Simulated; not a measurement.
# Simulated scanning tunnelling microscopy of Cu(310)

Constant-current images of Cu(310), simulated with PBEsol, 16 × 12 k-points in the plane, at a sample bias of −0.4 V and +0.4 V. Heights count from the topmost atom.

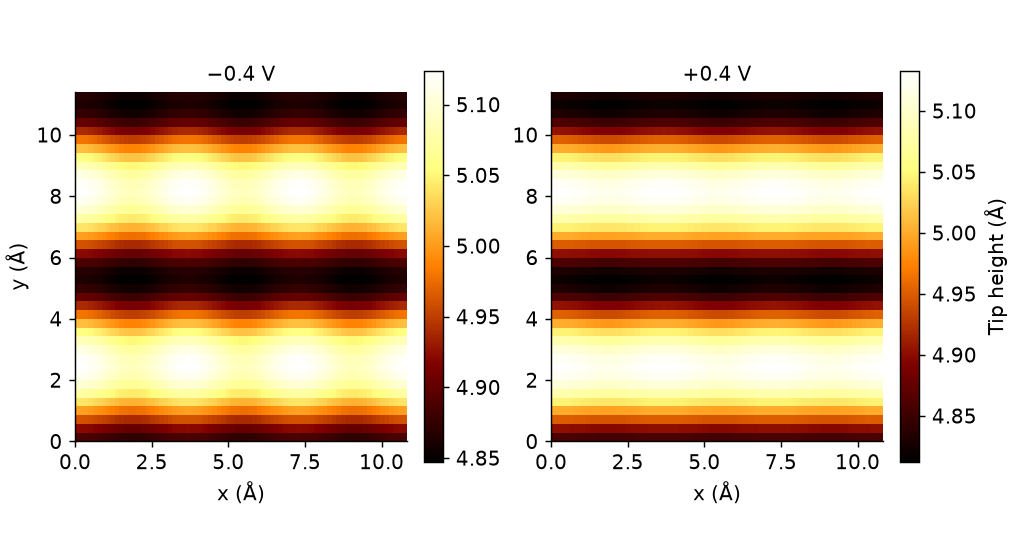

At −0.4 V, where electrons tunnel out of filled states of the sample, the tip stands highest over a Cu atom of the outermost layer, and its height varies by 0.28 Å. At +0.4 V, where electrons tunnel into empty states of the sample, the tip stands highest along rows of Cu atoms, and its height varies by 0.32 Å. The images rest on the density of states at the tip's centre (Tersoff–Hamann), without a real tip's shape or forces.

Cost of the run (SCF and DOS, PBEsol, Cu, 16 atoms, k-mesh 16×12×1, cutoff 420 eV): 4 min of wall time on 4 threads of Intel Xeon Platinum 8488C (Sapphire Rapids), shared host.
